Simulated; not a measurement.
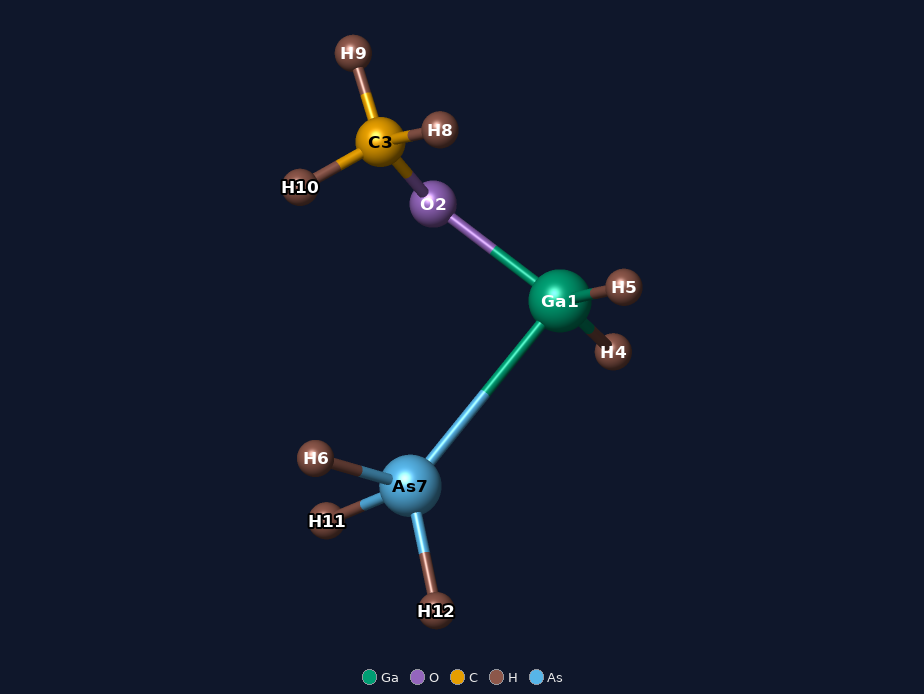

Harmonic vibrations computed with RKS PBE0-D4/def2-TZVP at a stationary point of the same level.

Is this a minimum or a saddle point?

A minimum: no imaginary frequency, and the lowest mode lies at 48 cm⁻¹.

List the wavenumbers.

30 modes: 48, 51, 63, 77, 118, 193, 218, 269, 443, 509, 589, 636, 714, 900, 1008, 1010, 1138, 1180, 1201, 1478, 1489, 1497, 1952, 1991, 2261, 2285, 2294, 2966, 3012, 3052 cm⁻¹.

Time and hardware: a run of the PBE0-D4/def2-TZVP vibrational analysis behind this (12 atoms in its input) took 2.6 min of wall time on 8 threads of Arm Neoverse V2. The host was shared, so the time is rough. The program was a development build.
